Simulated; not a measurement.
C2HGaSi

```xyz
5

C    -0.1792   -1.1636   -0.3099
C     0.2569    0.0602   -0.2143
Ga   -1.9597   -0.2637    0.5792
Si    0.1479    1.7659    0.1983
H     0.2509   -2.0988   -0.6804
```

Geometry: B3LYP-D3(BJ)/def2-SVP.

Computed with an electronic-structure code, isolated molecule in a Gaussian basis; Kohn-Sham density functional theory, functional PBE0.

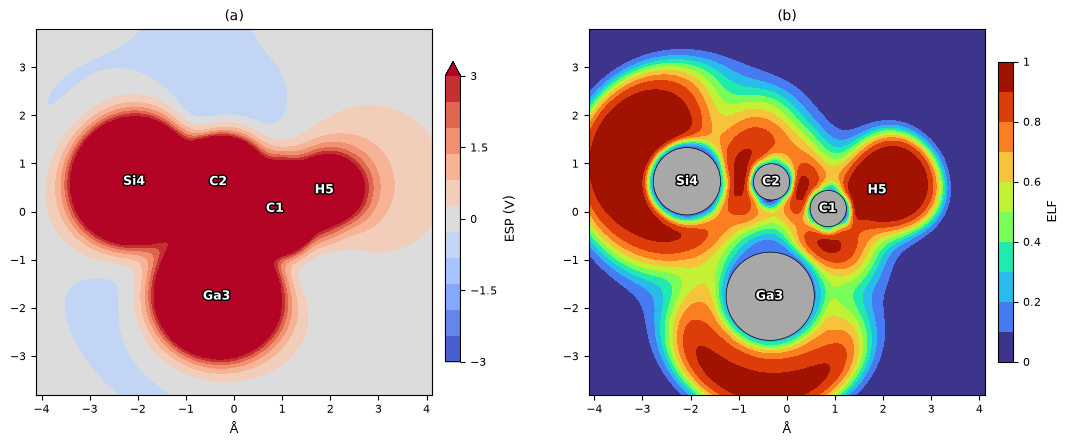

Figure 1. (a) molecular electrostatic potential; (b) electron localisation function on the molecular plane. Grey discs cover the atomic cores in the ELF map.

Question: Interpret the plot.

Answer: Atoms in the plane: C, Ga, Si and H. C–C (1.30 Å): the ELF peaks at about 0.90 between the atoms (a short, multiple covalent bond). C–Si (1.76 Å): the ELF peaks at about 0.95 between the atoms; localised, covalent bonding. C–Ga (2.18 Å): the ELF peaks at about 0.85 in the valence shell of C, 0.7 Å from its nucleus, and is about 0.40 at the midpoint. C–H (1.09 Å): the ELF climbs to about 1 towards the hydrogen, as it does in any bond to H: an ordinary covalent bond to hydrogen. C–Ga (2.38 Å): the ELF peaks at about 0.60 in the valence shell of C, 0.7 Å from its nucleus, and is about 0.20 at the midpoint. The ELF also peaks beside Si4, away from the bonds: lone-pair regions. Outside the dense part of the molecule the potential is most negative (−0.7 V) near C2.

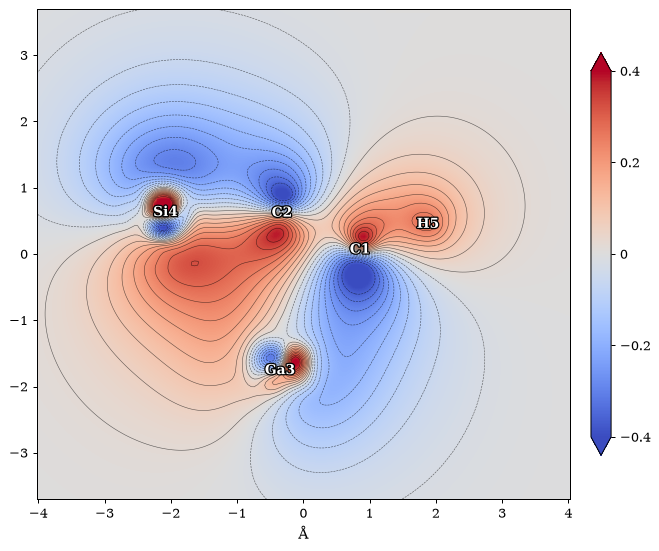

Figure 2. The HOMO on the molecular plane (values in Å⁻³ᐟ²; the overall sign is arbitrary).

Question: Describe this orbital and give its energy.

Answer: By Hirshfeld shares it lies mainly on Si4 (about 40 %), Ga3 (about 25 %), C2 (about 15 %) and C1 (about 15 %); it is symmetric in the molecular plane (an in-plane orbital: σ, lone-pair or in-plane π type). Its energy is −5.92 eV.

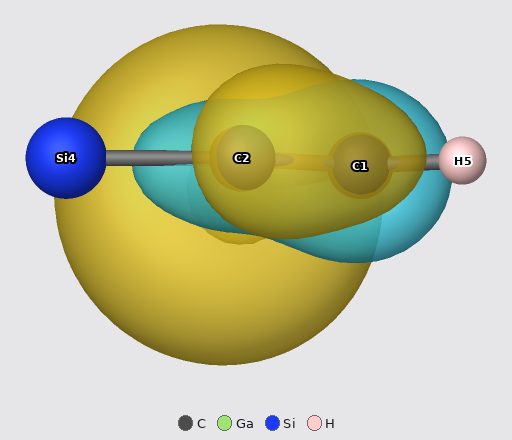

Figure 3. The HOMO−1 at ±0.1 Å⁻³ᐟ² (yellow and cyan are the two phases), seen from one side.

Question: What is the character of this orbital?

Answer: By Hirshfeld shares it lies mainly on Ga3 (about 70 %), C1 (about 15 %) and C2 (about 15 %); it is symmetric in the molecular plane (an in-plane orbital: σ, lone-pair or in-plane π type). Its energy is −6.83 eV.

Cost: the run behind this (5 atoms in its input) took 10 s of wall time on one thread of Arm Neoverse V1. Launch command: `dft run input.yaml --threads 1 --pin off --max-ram 2610MiB --events-out events.jsonl --progress --plain --runs-dir runs`. The host was shared, so the time is rough. The program was a development build.
